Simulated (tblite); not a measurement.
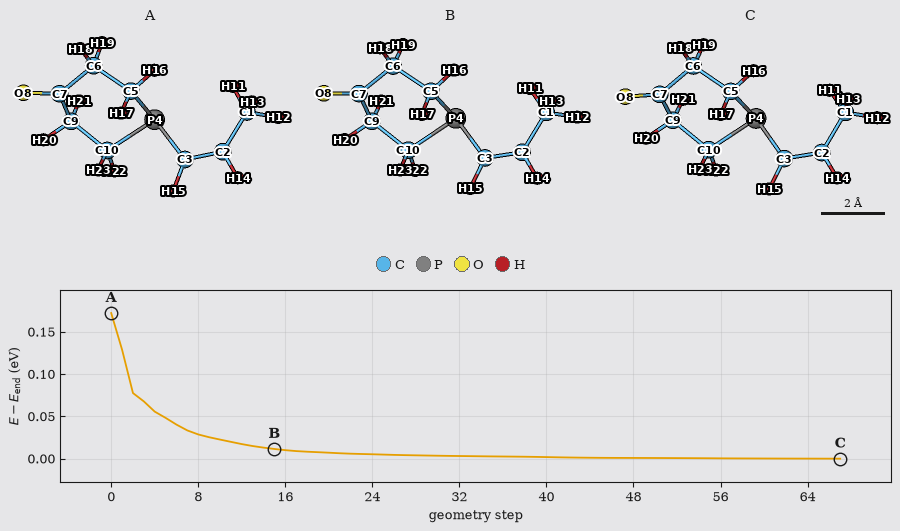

Frames of a relaxation of C₈H₁₃OP, marked on the history of the run. The picture is a ball-and-stick view, seen from a free direction.

Computed with GFN2-xTB geometry optimisation, gas phase (tblite). 

> Describe the path.

The atom that moves furthest after the best rigid fit is H11 (0.24 Å). By element the largest moves are H 0.24 Å, O 0.16 Å, C 0.09 Å, P 0.06 Å. Near-neighbour distances that change, for instance: C2–C3 1.360 → 1.327 Å, C7–O8 1.232 → 1.205 Å, P4–C5 1.840 → 1.867 Å, C1–H12 1.107 → 1.089 Å. Among the angles between lasting bonds that change: C2–C1–H11 114.9° → 110.3°, P4–C3–H15 120.3° → 116.1°, C2–C3–H15 116.4° → 120.4°. Over 67 geometry steps the energy falls by 0.172 eV. Cost: 0.6 s on 1 thread of Arm Neoverse V1 (shared host). From step 0 to 15: H15 moves most (0.13 Å), energy −0.161 eV. From step 15 to 67: H11 moves most (0.15 Å), energy −0.011 eV.

```
step  E − E(0), eV
   0        0.0000
   1       -0.0434
   2       -0.0946
   3       -0.1045
   4       -0.1166
   5       -0.1240
   6       -0.1319
   7       -0.1388
   8       -0.1436
   9       -0.1469
  10       -0.1496
  13       -0.1573
  16       -0.1622
  19       -0.1645
  22       -0.1663
  25       -0.1674
  28       -0.1683
  31       -0.1689
  34       -0.1694
  37       -0.1698
  40       -0.1703
  43       -0.1710
  46       -0.1713
  49       -0.1714
  52       -0.1715
  55       -0.1717
  58       -0.1719
  61       -0.1721
  64       -0.1721
  67       -0.1722
```
